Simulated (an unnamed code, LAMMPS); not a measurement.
# Glassy 73GeO2-27Al2O3 (mol %) (117 atoms) in motion, part 3 of 3

Aim: follow glassy 73GeO2-27Al2O3 (mol %) (117 atoms) for a short time with forces from DFT, then look at structure and electrons in the last frame.

unnamed code; Kohn-Sham DFT, LDA, PAW (set soft_2), plane waves.

The cell: 24 Ge, 18 Al and 75 O. The quench rate of 10 K/ps is many orders above laboratory rates. The starting topology of bonds comes from the classical model. The Brillouin zone is sampled at Γ only, in a cell whose shortest periodic width is 12 Å.

So far, density (g/cm³): step 4 (local order late in the run) 3.51.

**5. Single point at the last frame**

The last frame is solved again with fuller output, to read the electronic structure of a thermally displaced geometry.

input.yaml

```yaml
crystal:
  lattice:
    - [11.75225, 0.0, 0.0]
    - [0.0, 11.75225, 0.0]
    - [0.0, 0.0, 11.75225]
  atoms:
    - { symbol: Ge, position: [0.3856, 0.36863, 0.52349] }
    - { symbol: Ge, position: [0.05048, 0.26439, 0.34893] }
    - { symbol: Ge, position: [0.31423, 0.92813, 0.75709] }
    - { symbol: Ge, position: [0.33782, 0.20539, 0.73783] }
    - { symbol: Ge, position: [0.54547, 0.66921, 0.69569] }
    - { symbol: Ge, position: [0.26502, 0.81459, 0.5153] }
    - { symbol: Ge, position: [0.66619, 0.91037, 0.71884] }
    - { symbol: Ge, position: [0.88903, 0.17175, 0.12673] }
    - { symbol: Ge, position: [0.61944, 0.50319, 0.50624] }
    - { symbol: Ge, position: [0.91634, 0.90244, 0.18098] }
    - { symbol: Ge, position: [0.64471, 0.1687, 0.29234] }
    - { symbol: Ge, position: [0.44863, 0.54345, 0.1036] }
    - { symbol: Ge, position: [0.27672, 0.58896, 0.65354] }
    - { symbol: Ge, position: [0.65476, 0.71659, 0.34029] }
    - { symbol: Ge, position: [0.23246, 0.57985, 0.93643] }
    - { symbol: Ge, position: [0.95787, 0.10511, 0.62246] }
    - { symbol: Ge, position: [0.6979, 0.76118, 0.07484] }
    - { symbol: Ge, position: [0.94721, 0.53227, 0.697] }
    - { symbol: Ge, position: [0.90242, 0.64967, 0.43936] }
    - { symbol: Ge, position: [0.59268, 0.30421, 0.77927] }
    - { symbol: Ge, position: [0.88804, 0.9622, 0.84703] }
    - { symbol: Ge, position: [0.6457, 0.53844, 0.90859] }
    - { symbol: Ge, position: [0.68357, 0.15807, 0.57404] }
    - { symbol: Ge, position: [0.01341, 0.89836, 0.44038] }
    - { symbol: Al, position: [0.48054, 0.0932, 0.12325] }
    - { symbol: Al, position: [0.08145, 0.32689, 0.70728] }
    - { symbol: Al, position: [0.48794, 0.94324, 0.33671] }
    - { symbol: Al, position: [0.36809, 0.7486, 0.26781] }
    - { symbol: Al, position: [0.85651, 0.32591, 0.87302] }
    - { symbol: Al, position: [0.50877, 0.93518, 0.93551] }
    - { symbol: Al, position: [0.68667, 0.1098, 0.91346] }
    - { symbol: Al, position: [0.01812, 0.51017, 0.2286] }
    - { symbol: Al, position: [0.24626, 0.04917, 0.36541] }
    - { symbol: Al, position: [0.43639, 0.3106, 0.25456] }
    - { symbol: Al, position: [0.1504, 0.2971, 0.93521] }
    - { symbol: Al, position: [0.21858, 0.43882, 0.15708] }
    - { symbol: Al, position: [0.1362, 0.84961, 0.92119] }
    - { symbol: Al, position: [0.89038, 0.56825, 0.97403] }
    - { symbol: Al, position: [0.85401, 0.34552, 0.54423] }
    - { symbol: Al, position: [0.12595, 0.71096, 0.13558] }
    - { symbol: Al, position: [0.12887, 0.06132, 0.09871] }
    - { symbol: Al, position: [0.29821, 0.91113, 0.13498] }
    - { symbol: O, position: [0.81433, 0.04256, 0.94717] }
    - { symbol: O, position: [0.19404, 0.42821, 0.00226] }
    - { symbol: O, position: [0.41215, 0.97808, 0.04095] }
    - { symbol: O, position: [0.45668, 0.25775, 0.81332] }
    - { symbol: O, position: [0.83421, 0.19812, 0.57308] }
    - { symbol: O, position: [0.21226, 0.01869, 0.21564] }
    - { symbol: O, position: [0.25645, 0.77133, 0.17082] }
    - { symbol: O, position: [0.15761, 0.16917, 0.39376] }
    - { symbol: O, position: [0.15337, 0.69649, 0.98308] }
    - { symbol: O, position: [0.57928, 0.65986, 0.84452] }
    - { symbol: O, position: [0.58258, 0.30222, 0.27834] }
    - { symbol: O, position: [0.9447, 0.06882, 0.76328] }
    - { symbol: O, position: [0.29151, 0.07516, 0.75848] }
    - { symbol: O, position: [0.112, 0.39214, 0.26143] }
    - { symbol: O, position: [0.57558, 0.8342, 0.37889] }
    - { symbol: O, position: [0.01231, 0.75454, 0.46576] }
    - { symbol: O, position: [0.57546, 0.50091, 0.04359] }
    - { symbol: O, position: [0.68634, 0.01571, 0.61587] }
    - { symbol: O, position: [0.97257, 0.03402, 0.12443] }
    - { symbol: O, position: [0.38326, 0.02498, 0.40292] }
    - { symbol: O, position: [0.42069, 0.8762, 0.83584] }
    - { symbol: O, position: [0.01029, 0.3172, 0.84329] }
    - { symbol: O, position: [0.9465, 0.51913, 0.09563] }
    - { symbol: O, position: [0.15033, 0.18485, 0.0207] }
    - { symbol: O, position: [0.5832, 0.12551, 0.01621] }
    - { symbol: O, position: [0.98692, 0.86407, 0.90661] }
    - { symbol: O, position: [0.71465, 0.24542, 0.83688] }
    - { symbol: O, position: [0.39104, 0.18947, 0.18291] }
    - { symbol: O, position: [0.18634, 0.86028, 0.78542] }
    - { symbol: O, position: [0.8583, 0.25723, 0.01295] }
    - { symbol: O, position: [0.93416, 0.95389, 0.32552] }
    - { symbol: O, position: [0.00144, 0.20625, 0.21994] }
    - { symbol: O, position: [0.07471, 0.20148, 0.62473] }
    - { symbol: O, position: [0.00438, 0.78135, 0.16264] }
    - { symbol: O, position: [0.3691, 0.34636, 0.38191] }
    - { symbol: O, position: [0.95583, 0.58768, 0.83733] }
    [... 33 atom lines left out ...]
    - { symbol: O, position: [0.73462, 0.40934, 0.48138] }
    - { symbol: O, position: [0.43911, 0.63557, 0.21814] }
    - { symbol: O, position: [0.56735, 0.81877, 0.6547] }
    - { symbol: O, position: [0.36674, 0.59325, 0.98441] }
    - { symbol: O, position: [0.36916, 0.42938, 0.16287] }
    - { symbol: O, position: [0.07742, 0.47192, 0.67209] }
kpoints:
  mp_grid: { grid: [1, 1, 1] }
hamiltonian:
  xc: lda
scf:
  occupations: { method: fixed }
output:
  forces: true
  stress: true
  populations: intrinsic
  dos:
    method: { smearing: { sigma: 0.08 } }
    de: 0.1
    projected: { site_lists: { Al: [Al], Ge: [Ge], O: [O] } }
  eigenvalues: true
  write_density: true
  write_potential: true
  volumetric_format: npy
```

On the command line:

```
$ dft run input.yaml --threads 4 --pin off --max-ram 8192MiB --backend cpu --events-out ev --progress --plain --runs-dir out
```

Numbers of over 12 decimals in the logs are rounded to 6 here.

The program printed:

```text
[...]
Crystal: 117 atoms, lattice volume = 1623.166 Å³
Basis set: ecut = 420 eV, 31559 PW (Γ)
Bands: 537, of which v1, the nominal top of the filled ones, is band 420 counted from 1 (419 counted from 0)
Symmetry: 1 space group operations
[...]
k-points: 1
[...]
SCF iter   1: F=—  HF=-152097.142140 eV  |F-HF|=—  |Δ(HF+E_count)|=         —  Δρ=1.48e-2  dr2=3.30e0  ethr=1.77e-3  ⟨swp⟩=5.0  Hψ=1805  notcnv=0  defer=114
[...]
SCF iter  11: F=-152096.183934 eV  HF=-152096.183934 eV  |F-HF|=7.86e-9  |Δ(HF+E_count)|=  4.95e-10  Δρ=7.59e-7  dr2=1.31e-8  ethr=1.19e-11  ⟨swp⟩=6.0  Hψ=2870  notcnv=0
SCF 1 converged in 11 iterations: F = -152096.183934 eV  dr2 = 1.31e-8
[...]
SCF converged after 11 iterations
Free energy (F): -152096.183934 eV
[...]
Internal energy: -152096.183934 eV  (E = F + TS)
E sigma→0 (E₀):  -152096.183934 eV
Fermi energy:    3.469493 eV
[...]
--- Forces (eV/Å), atoms counted from 1 ---
  atom   1  Ge    -3.02264185     0.62437609    -0.58334301
  atom   2  Ge     1.91108998    -0.08448924    -1.00081160
  atom   3  Ge    -1.09644607    -0.27503084    -2.64686171
  atom   4  Ge     0.80974309     3.41047958    -0.33608752
  atom   5  Ge     4.02917831     1.25412394     1.29000311
  atom   6  Ge    -0.72066051    -0.20928128     0.20197524
  atom   7  Ge    -1.02956234     0.67996702    -0.05124257
  atom   8  Ge    -1.15905930    -0.40626510     1.31440260
  atom   9  Ge     4.02786393     1.47490623    -1.12616499
  atom  10  Ge     1.94779443    -0.72635408     1.25689619
  atom  11  Ge     0.12112374     0.48789374    -2.40389939
  atom  12  Ge    -0.26148565     1.62993914    -0.18349604
  atom  13  Ge    -1.57329309     0.47290232     0.93344010
  atom  14  Ge    -0.37220501    -0.67463724    -0.17080909
[...]
atom 116  O     -0.02569814    -1.18554352     0.57452837
  atom 117  O      0.33825212    -0.75704459    -0.96727079
  max |Σ_I F_I| component: 1.77e-4 eV/Å
--- Stress (GPa, compression-positive) ---
       -3.056654       2.295538       0.932641
        2.295538      -4.069621       0.648858
        0.932641       0.648858      -5.040504
  P = ⅓ Tr σ = -4.0556 GPa (-40.556 kbar)
--- Band table (eV) ---
[...]
--- intrinsic populations: 117 sites ---
  site symbol       q [e]
     0     Ge     12.4271
     1     Ge     12.4951
     2     Ge     12.4862
[...]
116      O      6.8254
  spilling = -0.000000 (of n_electrons = 840.000000)
```

Wall time 52 s (4 threads of Arm Neoverse V1, shared host); peak memory 2.3 GiB; 3.3 min of CPU time.

Read from the output:

```yaml
free_energy: -152096.1839 eV
free_energy_per_atom: -1299.9674 eV/atom
scf_cycles: 11
pressure: -4.056 GPa
r_m_s_force_component: 0.9622 eV/Å
longest_force: 4.435 eV/Å
fermi_energy: 3.469 eV
spacing_of_highest_filled_and_lowest_empty_level: 2.183 eV
```

Neighbours are counted within 2.27 Å (O-Ge), 2.27 Å (O-Al), the cutoffs taken from the dynamics.

Length of the force by element and coordination:

```
element  coordination  atoms  mean length of the force (eV/Å)  spread  least   most
     Al           all     18                             1.48   0.541  0.393   2.31
     Al             4     16                             1.53   0.501  0.603   2.31
     Al             5      2                             1.03   0.639  0.393   1.67
     Ge           all     24                             2.31   0.972  0.777   4.43
     Ge             4     23                             2.38   0.944  0.777   4.43
     Ge             5      1                            0.864       0  0.864  0.864
      O           all     75                             1.19   0.553  0.244   2.98
      O             2     54                             1.18   0.600  0.265   2.98
      O             3     21                             1.23   0.408  0.244   2.09
```

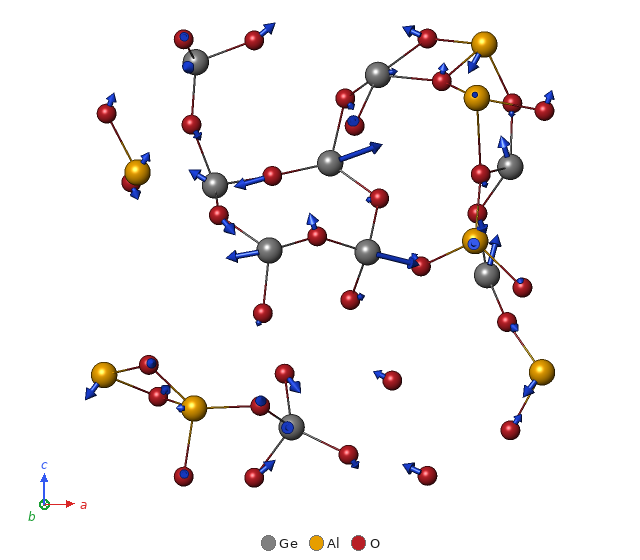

Forces as arrows; the longest in the cell is 4.43 eV/Å. Drawn is a slice 4 Å thick, seen along the normal of the ac plane. Bonds to atoms that aren't drawn are left out.

Intrinsic-atomic-orbital charges by element and coordination:

```
element  coordination  atoms  mean charge (e)  spread   least    most
     Al           all     18             1.31  0.0297    1.25    1.37
     Al             4     16             1.31  0.0298    1.25    1.37
     Al             5      2             1.29  0.0225    1.27    1.32
     Ge           all     24             1.53   0.025    1.46    1.57
     Ge             4     23             1.53   0.024    1.46    1.57
     Ge             5      1             1.49       0    1.49    1.49
      O           all     75           -0.804  0.0564  -0.943  -0.712
      O             2     54           -0.793  0.0519  -0.929  -0.712
      O             3     21           -0.832  0.0578  -0.943  -0.739
```

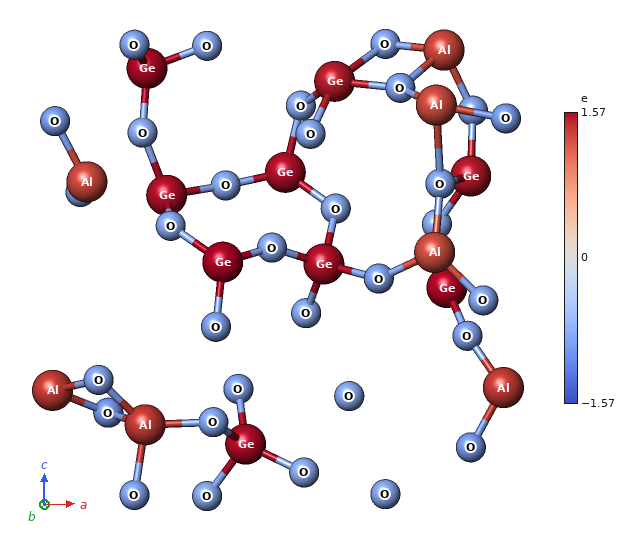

Atoms coloured by intrinsic-atomic-orbital charge. Drawn is a slice 4 Å thick, seen along the normal of the ac plane. Bonds to atoms that aren't drawn are left out.

States in the cell by windows of 1 eV, zero at the Fermi level; the larger projections on atomic orbitals stand beside the total:

```
from (eV)  to (eV)  total   O p  Ge p  Ge s   O s
      -18      -17   41.5   0.5   4.5   1.7  30.5
      -17      -16   55.9   0.5   6.0   0.5  43.6
      -16      -15   10.1   0.1   0.2   0.0   8.0
      -15      -11    0.0   0.0   0.0   0.0   0.0
      -11      -10    1.6   0.9   0.0   0.5   0.1
      -10       -9   12.0   6.8   0.4   3.8   0.8
       -9       -8   12.3   7.2   0.7   3.1   0.9
       -8       -7   14.6   9.0   1.0   2.8   1.0
       -7       -6   23.2  16.5   2.3   1.3   0.8
       -6       -5   44.4  33.1   6.6   0.5   0.8
       -5       -4   49.6  38.7   5.5   0.3   1.1
       -4       -3   55.0  45.6   3.3   0.3   1.8
       -3       -2   78.8  70.9   2.4   0.2   1.7
       -2       -1   98.4  93.1   1.4   0.2   1.1
       -1        0   58.9  56.4   0.5   0.1   0.5
        0        1    1.2   1.2   0.0   0.0   0.0
        1        2    0.0   0.0   0.0   0.0   0.0
        2        3    2.0   0.3   0.0   0.8   0.4
        3        4   10.2   2.8   0.9   3.8   1.6
        4        5   16.1   4.1   1.9   5.5   2.4
```

The curve was stored every 0.100 eV, coarse against its broadening of 0.08 eV, so these counts are rough.

With fixed occupations the program's Fermi level is the highest filled level; weight inside the gap is the broadening of levels at its edges.

Between -25 and -18 eV lie 283 more states.

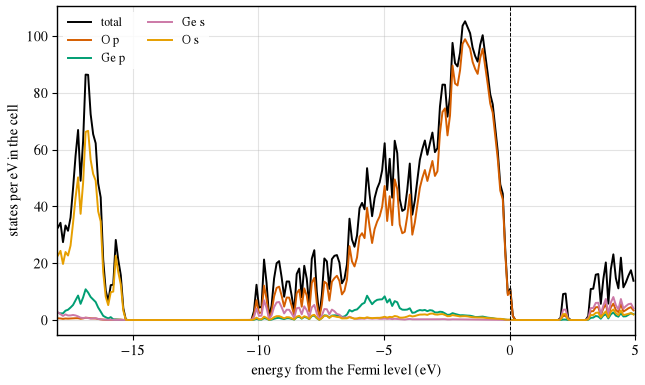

Total and projected density of states, with the broadening of the input.

The levels nearest the highest filled one (over half full), pooled over k-points and spins:

```
level less the highest filled one (eV)  occupation
                                -0.351           2
                                -0.327           2
                                -0.271           2
                                -0.217           2
                                -0.203           2
                                     0           2
                                  2.18           0
                                  3.27           0
                                  3.43           0
                                  3.54           0
                                  3.77           0
                                  3.83           0
```

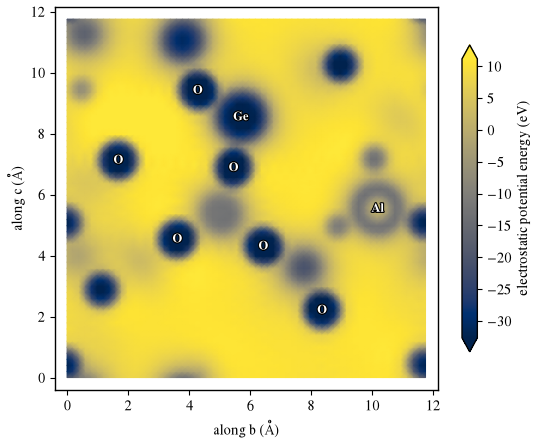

Electrostatic potential energy in the bc plane at fractional x = 0.383, with atoms of Ge and Al and O within 0.2 Å of it. With pseudopotentials it is smooth inside the atoms' cores, unlike the true potential. The map starts off the cell's origin, so that atoms lie inside it.

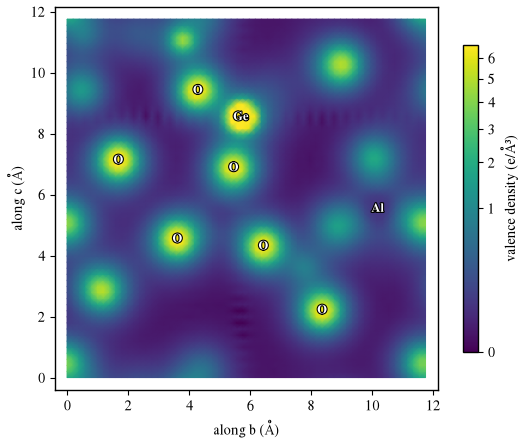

Valence density in the bc plane at fractional x = 0.383, with atoms of Ge and Al and O within 0.2 Å of it. It is the smooth field of the valence electrons, not physical close to the nuclei. The map starts off the cell's origin, so that atoms lie inside it. The colour scale is stretched toward low values.

Mean intrinsic-atomic-orbital charges: Al +1.31, Ge +1.53, O -0.80 e. The largest share in the top eV of filled states is O p (97 % of the projected weight), and in the lowest eV of empty states Ge s (40 % of the projected weight).

A closer look about O93, whose charge lies farthest from its element's mean: 9 atoms, nearest first, numbered in the order of the input, with positions taken from that point.

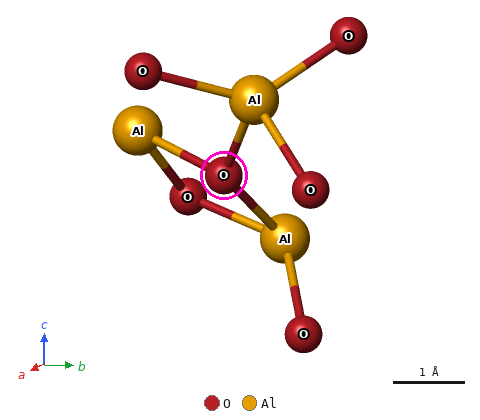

The atoms of the table, within 2.7 Å (arrows a, b, c point along x, y, z); some may hide others; the central atom is ringed.

```
atom      x      y      z  distance (Å)  bonds  intrinsic-atomic-orbital charge (e)     Fx     Fy  Fz (eV/Å)
 O93   0.00   0.00   0.00          0.00      3                                -0.94  -0.79   0.31      -0.99
Al27   0.81   0.76   1.26          1.68      4                                 1.32   0.58   1.99       0.58
Al28  -0.59  -1.52   0.45          1.70      4                                 1.33  -0.59  -1.02       0.38
Al42  -1.41   0.39  -1.11          1.84      5                                 1.32   0.83   1.43      -0.27
 O49  -1.91  -1.26  -0.69          2.38      3                                -0.92  -0.82  -0.24       0.31
 O45  -0.08   1.17  -2.21          2.51      3                                -0.88  -0.67   0.77       1.22
 O57   1.84  -0.52   1.76          2.60      2                                -0.82   0.59  -0.61       0.01
 O82   1.74   1.97   0.20          2.63      3                                -0.81  -0.53   0.43      -0.03
 O62  -0.42   1.72   2.04          2.70      2                                -0.92   0.41  -0.54      -0.24
```

The column of bonds counts only the pairs O-Ge within 2.27 Å, O-Al within 2.27 Å; other neighbours, such as metal atoms beside each other in a compound, aren't counted, and periodic images can show an atom twice.

**6. What came out**

| Property | Result |
| --- | --- |
| mean temperature, second half | 460.8 K |
| temperature swing, second half | 30 K |
| slope of the conserved energy against time, by least squares | -0.1027 meV/atom/ps |
| free energy per atom | -1299.9674 eV/atom |
| pressure | -4.056 GPa |
| r.m.s. force component | 0.9622 eV/Å |
| gap (highest filled to lowest empty level) | 2.183 eV |
| wall time of the 2 DFT runs | 26 min |

In words: Over the second half of 102 fs the temperature averages 461 K, falling from about 504 to 427 K (means over the first and last quarter of that half). The conserved energy stays within 0.047 meV/atom, peak to peak. The mean temperature of 461 K lies well off the 400 K of the input, so the thermostat hasn't yet brought the run to equilibrium. The count of bonds goes from 169 in the first frame to 171 in the last, by one set of cutoffs: 0 pairs passed out of them and 2 came within. The run spans 0.10 ps, too short for its means to be equilibrium values. With the cutoffs above, 89 % of Al atoms have 4, 96 % of Ge atoms have 4 and 72 % of O atoms have 2 bonded neighbours. 72 % of the oxygens bridge two formers (Ge and Al) and 0 % are non-bridging; 28 % join three.

Between filled and empty levels lie 2.18 eV (at Γ alone); a local or semilocal functional tends to put such gaps too low. In a disordered cell it changes from sample to sample, and tail or defect levels can set it.

Caveats: The network of bonds at the start is that of the classical potential that made the cell; in DFT 0 of its 169 bonded pairs passed out of the cutoffs and 2 came within them. The pressure of -4.1 GPa is that of one thermal frame at a volume set beforehand, without the kinetic term.

[Logs are printed without paths, hosts, clocks, repeated set-up lines and the standing remarks that a program may print on its own settings, such as how far it seeks lower states.]

[Hosts, paths, dates, database ids (printed as entryN), source tags and the programs' standing remarks are cut or masked in the printed files.]
